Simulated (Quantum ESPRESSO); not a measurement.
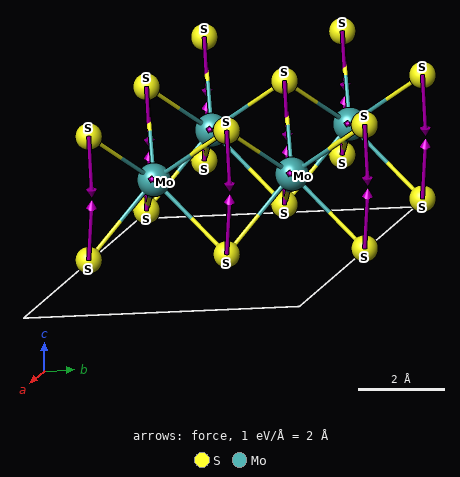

Starting geometry of a free-standing layer of MoS2 (a generated structure, set up in Amm2) with the computed forces as purple arrows. A ball-and-stick model of the 2 × 2 repeat of the cell, outlined in the plane, without the vacuum, seen from a free direction.

The run lets the atoms move in a fixed cell.

Theory: Kohn-Sham DFT of a periodic cell, PBEsol, PseudoDojo 0.4.1 SR PBEsol standard in Quantum ESPRESSO 7.5.

Input
```
&CONTROL
  calculation = 'relax'
  prefix = 'pwscf'
  outdir = './tmp'
  pseudo_dir = './pseudo'
  tprnfor = .true.
  disk_io = 'low'
  nstep = 40
  forc_conv_thr = 0.0004
  etot_conv_thr = 1d-05
/
&SYSTEM
  ibrav = 0
  nat = 3
  ntyp = 2
  ecutwfc = 80
  nbnd = 20
  occupations = 'smearing'
  smearing = 'gaussian'
  degauss = 0.00146997
/
&ELECTRONS
  conv_thr = 6d-10
  electron_maxstep = 120
  mixing_beta = 0.5
/
&IONS
  ion_dynamics = 'bfgs'
/
ATOMIC_SPECIES
S     32.0600 S.upf
Mo    95.9500 Mo.upf
CELL_PARAMETERS angstrom
   3.2874400000    0.0000000000    0.0000000000
  -1.6437200000    2.7922564274    0.0000000000
   0.0000000000    0.0000000000   21.1300000000
ATOMIC_POSITIONS crystal
S      0.6666666667    0.3333333333    0.4259346900
Mo     0.3333333333    0.6666666667    0.5000000000
S      0.6666666667    0.3333333333    0.5740653100
K_POINTS automatic
10 10 1 0 0 0
```

Command:
```bash
OMP_NUM_THREADS=1 pw.x -in pw.in > pw.out
```

**Is this structure relaxed? If not, where do the atoms go?**

It isn't relaxed: the largest force vector, on S atoms, is 0.79 eV/Å. The atoms end up moving mostly along the starting forces (cosine between the two patterns 1.00). The largest moves relative to the layer's centre, 0.044 Å, are those of S atoms. Largest moves by element: S 0.044 Å, Mo 0.004 Å. The cell doesn't change. Near-neighbour distances that change, for instance: Mo–S 2.453 → 2.423 Å, Mo–S 2.432 → 2.409 Å. The energy falls by 11.8 meV per atom in 4 geometry steps. The largest force component goes from 0.79 to 0.0019 eV/Å. The run took 26 min on 1 thread of AMD EPYC 7571, on a shared host, peak memory 0.31 GiB.
